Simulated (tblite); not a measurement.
Geometry relaxation of C4H12AlB3F2 (part 1 of 2)

The run: geometry relaxation of C4H12AlB3F2. Method and program: GFN2-xTB geometry optimisation, gas phase (tblite 0.8.0).

It belongs to a series of runs on one base structure; here: H on C replaced by BF2.

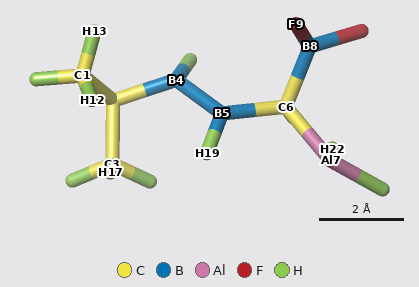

Figure 1. The starting structure (stick view, seen on its broad side; atoms are numbered from 1 in the order of the input). Sticks mark near contacts.

**Input file**
```
{"job": {"kind": "relax", "xc": "GFN2-xTB", "basis": "xTB"}, "charge": 0, "multiplicity": 1}
C     -2.737200     0.932900    -0.299400
C     -2.096100    -0.428700    -0.179300
C     -1.944200    -0.750900     1.303300
B     -0.664100    -0.468600    -0.865700
B      0.613800     0.110100     0.042300
C      2.055000    -0.368000    -0.436700
Al     3.371100     0.180500     0.969300
B      2.526800     0.381800    -1.761700
F      2.303400     1.799200    -1.834400
F      3.636000    -0.208000    -2.462900
H     -3.839000     0.816500    -0.128700
H     -2.349300     1.601000     0.500100
H     -2.540700     1.370800    -1.291700
H     -2.738600    -1.173100    -0.680100
H     -1.071400    -1.379800     1.446700
H     -2.897700    -1.192400     1.674300
H     -1.841200     0.227600     1.828200
H     -0.503400    -1.334200    -1.670200
H      0.422400     0.403500     1.163400
H      2.131500    -1.459500    -0.540500
H      4.583200    -0.803200     1.249800
H      3.569300     1.762000     1.171500
```

The first line tells a small driver script what to run in tblite; the rest is the geometry in Å.

Command:
```bash
OMP_NUM_THREADS=1 python <driver script> task.json out
```

**The program's output**
```
step      E/eV     max force
  0    -786.49936    3.055
  1    -786.92553    2.160
  2    -787.24774    2.097
  3    -787.35329    0.856
  4    -787.45094    0.763
  5    -787.50052    0.846
  6    -787.53919    0.556
  7    -787.57628    0.660
  8    -787.61423    0.718
  9    -787.65176    0.641
 10    -787.68306    0.431
 11    -787.70575    0.408
 12    -787.72500    0.443
 13    -787.74982    0.452
 14    -787.77738    0.418
 15    -787.80578    0.329
 16    -787.83087    0.339
 17    -787.85289    0.391
 18    -787.87246    0.403
 19    -787.89256    0.343
 20    -787.91726    0.368
 21    -787.94898    0.487
 22    -787.98783    0.602
 23    -788.02287    0.712
 24    -788.06107    0.511
 25    -788.09256    0.376
 26    -788.12408    0.426
 27    -788.14778    0.485
 28    -788.16651    0.375
 29    -788.18206    0.358
 30    -788.19593    0.306
 31    -788.20770    0.304
 32    -788.21726    0.268
 33    -788.22555    0.318
 34    -788.23320    0.204
 35    -788.24131    0.185
 36    -788.24727    0.275
 37    -788.25997    0.347
 38    -788.27121    0.333
 39    -788.27995    0.205
 40    -788.28409    0.136
 41    -788.28739    0.140
 42    -788.29210    0.205
 43    -788.29796    0.253
 44    -788.30367    0.214
 45    -788.30913    0.183
 46    -788.31575    0.229
 47    -788.32445    0.238
 48    -788.33401    0.226
 49    -788.34111    0.258
 50    -788.34661    0.212
 51    -788.35283    0.270
 52    -788.36526    0.311
 53    -788.38322    0.333
 54    -788.40023    0.322
 55    -788.41895    0.407
 56    -788.43984    0.352
 57    -788.45658    0.661
 58    -788.48928    0.508
 59    -788.53056    0.309
 60    -788.54324    0.397
 61    -788.55818    0.421
 62    -788.57361    0.221
 63    -788.58050    0.243
 64    -788.58877    0.243
 65    -788.59693    0.211
 66    -788.60421    0.173
 67    -788.61065    0.175
 68    -788.61662    0.142
 69    -788.62267    0.166
 70    -788.62791    0.170
 71    -788.63190    0.129
 72    -788.63558    0.121
 73    -788.63995    0.156
 74    -788.64490    0.157
 75    -788.64958    0.141
 76    -788.65379    0.131
 77    -788.65810    0.127
 78    -788.66277    0.164
 79    -788.66755    0.133
 80    -788.67230    0.148
 81    -788.67745    0.178
 82    -788.68312    0.179
 83    -788.68831    0.182
 84    -788.69190    0.126
 85    -788.69468    0.142
 86    -788.69807    0.162
 87    -788.70327    0.224
 88    -788.70988    0.243
 89    -788.71587    0.174
 90    -788.71966    0.153
 91    -788.72214    0.122
 92    -788.72445    0.112
 93    -788.72730    0.119
 94    -788.72992    0.106
 95    -788.73158    0.079
 96    -788.73319    0.084
 97    -788.73472    0.075
 98    -788.73633    0.085
 99    -788.73806    0.090
100    -788.74000    0.092
101    -788.74197    0.108
102    -788.74416    0.123
103    -788.74703    0.112
104    -788.75147    0.150
105    -788.75734    0.190
106    -788.76461    0.217
107    -788.77172    0.199
108    -788.77868    0.171
109    -788.78622    0.209
110    -788.79201    0.339
111    -788.79751    0.265
112    -788.80430    0.170
113    -788.81046    0.169
114    -788.81597    0.179
115    -788.81970    0.151
116    -788.82279    0.126
117    -788.82557    0.136
118    -788.82790    0.283
119    -788.83038    0.134
120    -788.83265    0.118
121    -788.83637    0.114
122    -788.83924    0.110
123    -788.84262    0.148
124    -788.84592    0.125
125    -788.84946    0.161
126    -788.85534    0.160
127    -788.86241    0.177
128    -788.87097    0.255
129    -788.87826    0.271
130    -788.88813    0.319
131    -788.89648    0.235
132    -788.90293    0.157
133    -788.90841    0.136
134    -788.91210    0.153
135    -788.91465    0.120
136    -788.91682    0.137
137    -788.91926    0.097
138    -788.92121    0.089
139    -788.92255    0.081
140    -788.92373    0.074
141    -788.92516    0.087
142    -788.92691    0.077
143    -788.92871    0.079
144    -788.93006    0.085
145    -788.93093    0.058
146    -788.93143    0.044
147    -788.93173    0.028
148    -788.93190    0.024
149    -788.93203    0.022
150    -788.93215    0.022
151    -788.93225    0.017
152    -788.93231    0.015
153    -788.93236    0.015
154    -788.93242    0.017
155    -788.93250    0.018
156    -788.93258    0.018
157    -788.93264    0.017
158    -788.93269    0.016
159    -788.93274    0.014
160    -788.93279    0.018
161    -788.93286    0.020
162    -788.93294    0.023
163    -788.93303    0.025
164    -788.93315    0.021
165    -788.93326    0.021
166    -788.93335    0.019
167    -788.93343    0.020
168    -788.93351    0.022
169    -788.93361    0.026
170    -788.93374    0.026
171    -788.93386    0.027
172    -788.93397    0.029
173    -788.93405    0.022
174    -788.93412    0.021
175    -788.93420    0.018
176    -788.93427    0.020
177    -788.93433    0.023
178    -788.93439    0.021
179    -788.93447    0.021
180    -788.93457    0.023
181    -788.93471    0.032
182    -788.93487    0.034
183    -788.93501    0.025
184    -788.93513    0.025
185    -788.93526    0.027
186    -788.93542    0.029
187    -788.93562    0.035
188    -788.93584    0.032
189    -788.93606    0.033
190    -788.93628    0.037
191    -788.93652    0.039
192    -788.93681    0.031
193    -788.93716    0.033
194    -788.93752    0.033
195    -788.93783    0.031
196    -788.93806    0.024
197    -788.93821    0.026
198    -788.93832    0.035
199    -788.93844    0.030
200    -788.93863    0.021
201    -788.93873    0.021
202    -788.93885    0.019
203    -788.93891    0.019
204    -788.93899    0.017
205    -788.93907    0.016
206    -788.93915    0.015
207    -788.93921    0.021
208    -788.93928    0.024
209    -788.93937    0.022
210    -788.93949    0.027
211    -788.93960    0.021
212    -788.93967    0.017
213    -788.93971    0.016
214    -788.93974    0.015
215    -788.93978    0.014
216    -788.93981    0.014
217    -788.93986    0.014
218    -788.93991    0.014
219    -788.93997    0.020
220    -788.94004    0.021
221    -788.94009    0.017
222    -788.94013    0.012
223    -788.94016    0.009
```

**Trajectory as extended XYZ (Å, eV, eV/Å), 10 of the 224 frames kept, from step=0 to step=223**
```
22
Properties=species:S:1:pos:R:3:forces:R:3 step=0 energy=-786.49936
C    -2.7372    0.9329   -0.2994   -1.0250   0.7590   0.1410
C    -2.0961   -0.4287   -0.1793    0.2450  -0.5410  -0.8740
C    -1.9442   -0.7509    1.3033   -1.0340   0.4720   0.5250
B    -0.6641   -0.4686   -0.8657   -0.0430  -0.4950   0.2540
B     0.6138    0.1101    0.0423   -0.0660  -0.6230  -0.4280
C     2.0550   -0.3680   -0.4367    0.0680   0.8160  -0.8720
Al    3.3711    0.1805    0.9693    0.9660   0.6510  -0.7240
B     2.5268    0.3818   -1.7617    1.8710   0.5390   0.9760
F     2.3034    1.7992   -1.8344    0.6210  -2.9580  -0.4420
F     3.6360   -0.2080   -2.4629   -2.3000   1.6260   0.8540
H    -3.8390    0.8165   -0.1287    0.8280   0.3970  -0.2820
H    -2.3493    1.6010    0.5001   -0.2140  -0.2130  -0.8050
H    -2.5407    1.3708   -1.2917   -0.3240  -0.0410   0.5030
H    -2.7386   -1.1731   -0.6801   -0.0960   0.1930   0.3540
H    -1.0714   -1.3798    1.4467   -0.3330  -0.1610   0.4450
H    -2.8977   -1.1924    1.6743    0.8980  -0.0250  -0.0850
H    -1.8412    0.2276    1.8282    0.2590  -0.9970  -0.0570
H    -0.5034   -1.3342   -1.6702   -0.0170   0.4710   0.0400
H     0.4224    0.4035    1.1634    0.3800   0.4270   0.1590
H     2.1315   -1.4595   -0.5405   -0.1290   0.0900  -0.2560
H     4.5832   -0.8032    1.2498   -0.3880   0.2170   0.2490
H     3.5693    1.7620    1.1715   -0.1650  -0.6050   0.3250
22
Properties=species:S:1:pos:R:3:forces:R:3 step=25 energy=-788.09256
C    -2.7228    0.8837   -0.3168    0.1550  -0.0370  -0.0810
C    -2.1253   -0.5229   -0.0512   -0.2040   0.0380   0.1790
C    -2.2117   -0.8851    1.4422    0.0940   0.0050   0.0410
B    -0.6576   -0.5225   -0.7039   -0.3160  -0.1500   0.1380
B     0.7491    0.1365   -0.1164    0.0180  -0.2160   0.1130
C     2.1709   -0.4618   -0.4501   -0.0040   0.2160  -0.1730
Al    3.5355    0.1433    0.9003    0.1730   0.0920   0.2870
B     2.7205    0.4407   -1.6003   -0.2090  -0.1430   0.1530
F     2.4391    1.7246   -1.7722    0.1550   0.0580   0.0320
F     3.4750   -0.0589   -2.5674    0.1440  -0.0010  -0.1420
H    -3.7687    0.9504   -0.0164    0.0980  -0.1760   0.0900
H    -2.1685    1.6627    0.1979    0.0700  -0.0550   0.1420
H    -2.6732    1.1098   -1.3791   -0.0140  -0.0310  -0.0850
H    -2.7950   -1.2153   -0.5745    0.1190  -0.0800  -0.0270
H    -1.5897   -1.7452    1.6720    0.0670  -0.1340  -0.1170
H    -3.2237   -1.1386    1.7575   -0.0510   0.1390  -0.1710
H    -1.8617   -0.0758    2.0702    0.0710   0.2380   0.0120
H    -0.6476   -0.9954   -1.7817    0.0200   0.1980  -0.1400
H     0.7831    1.1879    0.4374    0.0240  -0.0090  -0.1970
H     2.2928   -1.5066   -0.7747   -0.2160   0.0770   0.1290
H     4.7758   -0.6812    1.3661   -0.1310  -0.0100  -0.1420
H     3.4932    1.5890    1.4588   -0.0650  -0.0190  -0.0400
22
Properties=species:S:1:pos:R:3:forces:R:3 step=50 energy=-788.34661
C    -2.7398    0.7697   -0.3007    0.0440   0.0050   0.0260
C    -2.1349   -0.6257   -0.0233   -0.0410   0.0350   0.0060
C    -2.1478   -0.8979    1.4824    0.0800   0.0490  -0.0620
B    -0.7472   -0.4698   -0.7920    0.0180  -0.0020   0.0430
B     0.6823    0.1622   -0.2925   -0.0120   0.1130   0.1480
C     2.1256   -0.4338   -0.4468   -0.1100  -0.0560  -0.1410
Al    3.4255    0.2459    0.9379    0.0370   0.0070  -0.0070
B     2.8750    0.3788   -1.5404   -0.0060  -0.1430   0.0810
F     3.0650    1.6981   -1.4858   -0.0480   0.0570   0.1980
F     3.4612   -0.1588   -2.5970    0.0280  -0.0960  -0.0790
H    -3.7565    0.8473    0.0807    0.0010  -0.1060  -0.0170
H    -2.1379    1.5270    0.1933   -0.0040   0.0920  -0.0190
H    -2.7462    0.9738   -1.3695   -0.0870   0.0600   0.0600
H    -2.8065   -1.3592   -0.4799    0.0620  -0.0320  -0.1010
H    -1.7264   -1.8757    1.7091   -0.0300   0.0350  -0.0320
H    -3.1681   -0.8608    1.8638    0.0070  -0.0710  -0.0120
H    -1.5729   -0.1454    2.0114    0.1320   0.0560   0.0460
H    -0.8732   -0.5484   -1.9651    0.0180  -0.0470   0.0470
H     0.6876    1.2989    0.0576   -0.0570   0.0120  -0.1290
H     2.1766   -1.5089   -0.6474   -0.0060  -0.0230  -0.0810
H     4.6689   -0.6367    1.2119    0.0300   0.0030   0.0290
H     3.3791    1.6389    1.5899   -0.0560   0.0520  -0.0060
22
Properties=species:S:1:pos:R:3:forces:R:3 step=74 energy=-788.64490
C    -2.8996    0.7527   -0.2275    0.0420   0.0080   0.0200
C    -2.1019   -0.5536   -0.0562    0.1340  -0.0810  -0.0040
C    -1.9100   -0.8526    1.4335    0.0890  -0.0280  -0.0260
B    -0.7634   -0.3246   -0.8940   -0.0480   0.0090  -0.0140
B     0.6933    0.3035   -0.4743   -0.0540  -0.0160  -0.0490
C     1.9882   -0.5797   -0.5050   -0.0360   0.0020  -0.0030
Al    3.2563    0.3993    0.8799   -0.0060   0.0660   0.0480
B     2.9730    0.1134   -1.4321    0.0520  -0.0740   0.0480
F     3.5993    1.2376   -0.8367   -0.0140   0.0050  -0.0640
F     3.4679   -0.1356   -2.6198   -0.0210  -0.0040   0.0340
H    -3.8683    0.6556    0.2553   -0.0760   0.0160  -0.0040
H    -2.3705    1.5803    0.2318    0.0600   0.0870   0.0540
H    -3.0522    0.9894   -1.2773   -0.0270  -0.0330  -0.0180
H    -2.7240   -1.3522   -0.4786    0.0490   0.0100   0.0080
H    -1.5581   -1.8742    1.5741   -0.0460   0.0450  -0.0120
H    -2.8446   -0.7282    1.9805    0.0370  -0.0520  -0.0120
H    -1.1620   -0.1882    1.8580   -0.0300   0.0830   0.0640
H    -0.8871   -0.5445   -2.0459   -0.0400   0.0590  -0.0460
H     0.8678    1.4723   -0.3580   -0.0270   0.0020   0.0090
H     1.7840   -1.6320   -0.6828    0.0510  -0.0270  -0.0220
H     4.5516   -0.3912    1.1807    0.0250  -0.0310  -0.0010
H     2.9500    1.6717    1.6919   -0.1140  -0.0440  -0.0110
```

The GFN2-xTB geometry optimisation behind this (22 atoms in its input) took 3.9 s of wall time on one thread of Arm Neoverse N1, with a peak memory of 0.18 GiB. The host was shared, so the time is rough.
